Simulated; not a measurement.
# NbVN2: what a guessed cell relaxes into

Aim: relax a trial structure of NbVN2 and see where it ends.

Computed with an electronic-structure code (DFT PBE, scalar-relativistic, plane waves, PAW, unless a step's input says otherwise).

### Step 1. Starting point

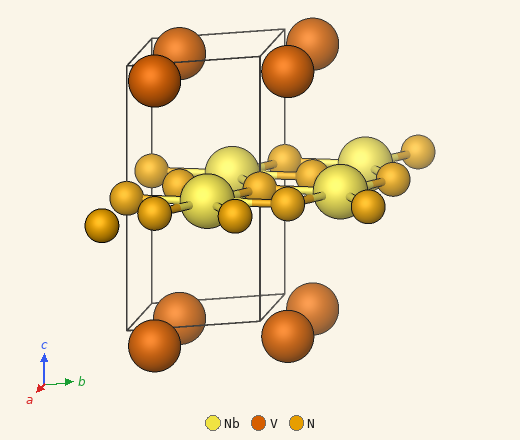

The starting structure, seen slightly off an axis (niobium yellow, vanadium orange, nitrogen amber). 2×2×1 cells are drawn. Atoms on the faces are drawn again on the opposite ones.

Coordinates:

```
CELL_PARAMETERS angstrom
3.29297 0.00000 0.00000
-1.64648 2.85179 0.00000
0.00000 0.00000 6.28321
ATOMIC_POSITIONS crystal
Nb 0.33333 0.66667 0.50000
V 0.66667 0.33333 0.00000
N 0.00000 0.00000 0.50000
N 0.66667 0.33333 0.50000
```

Recipe of the guess: random cell by space group and Wyckoff sites (P-6m2, No. 187). Its size is a rough estimate.

### Step 2. The guess as it stands, on a coarse mesh

input.yaml

```yaml
crystal:
  lattice:
    - [3.2929686, 0.0, 0.0]
    - [-1.6464843, 2.85179446, 0.0]
    - [0.0, 0.0, 6.28320502]
  atoms:
    - { symbol: Nb, position: [0.33333333, 0.66666667, 0.5] }
    - { symbol: V, position: [0.66666667, 0.33333333, 0.0], spin: 2.0 }
    - { symbol: "N", position: [0.0, 0.0, 0.5] }
    - { symbol: "N", position: [0.66666667, 0.33333333, 0.5] }
basis:
  ecutwfc: 420
kpoints:
  mp_grid: { grid: [6, 6, 4] }
hamiltonian:
  xc: pbe
scf:
  occupations: { method: gaussian, width: 0.1 }
  lower_state_search: "off"
output:
  forces: true
  stress: true
  eigenvalues: true
  populations: true
magnetization:
  spin_polarized: true
```

The run is started by

```bash
$ dft run input.yaml --threads 1 --pin off --max-ram 2560MiB --backend cpu --events-out ev --progress --plain --runs-dir out
```

The program printed, cut to the lines that bear on the results:

```text
Warning: RAYON_NUM_THREADS=1 ignored (pool sized by the plan → 1); use --threads N
[...]
Pseudopotentials: kind: paw
Pseudopotential: Nb, paw, valence charge 13, recommended cutoff 420 eV (normal), Nb.paw
Pseudopotential: V, paw, valence charge 13, recommended cutoff 420 eV (normal), V.paw
Pseudopotential: N, paw, valence charge 5, recommended cutoff 420 eV (normal), N.paw
Functional definition: PBE
[...]
Crystal: 4 atoms, lattice volume = 59.005 Å³
Basis set: ecut = 420 eV, 1161 PW (Γ), exchange–correlation on 48×48×90 points (8 copies of the dense FFT grid, shifted against one another)
Bands: 23, of which v1, the nominal top of the filled ones, is band 18 counted from 1 (17 counted from 0)
Symmetry: 12 space group operations
[...]
Fermi energy:    11.338226 eV
[...]
--- Forces (eV/Å), atoms counted from 1 ---
  atom   1  Nb    -0.00000000     0.00000000     0.00000000
  atom   2  V      0.00000000     0.00000000     0.00000000
  atom   3  N      0.00000000     0.00000000     0.00000000
  atom   4  N      0.00000000     0.00000000     0.00000000
[...]
--- Stress (GPa, compression-positive) ---
       76.901590       0.000000       0.000000
       -0.000000      76.901590       0.000000
        0.000000       0.000000     -11.914692
  P = ⅓ Tr σ = 47.2962 GPa (472.962 kbar)
--- Band table (eV; the first three rows and the last of 42) ---
[... band rows left out ...]
[...]
--- Löwdin populations: 4 sites ---
  site symbol       q [e]    m [muB]
     0     Nb     12.4662    -0.1030
     1      V     12.6058     3.4940
     2      N      5.3138     0.0137
     3      N      5.3338    -0.0260
  spilling = 0.007788 (of n_electrons = 36.000000)
```

Run time: 12 s. Hardware: 1 thread of Intel Xeon at 2.70GHz, shared host; peak memory 0.4 GiB.

Site by site:

```csv
atom,moment in the atom's sphere (μB),Löwdin electrons
Nb1,-0.02,12.47
V2,3.03,12.61
N3,0.02,5.31
N4,-0.02,5.33
```

The Löwdin counts miss 0.28 of the 36 electrons, which the atomic orbitals do not span, so they are no charges.

The probe gives pressure 47.3 GPa, largest force 0.00 eV/Å, gap on this mesh none (metal). A guess like this is first relaxed loosely on the coarse mesh.

(Part 1 of 3 ends here.)
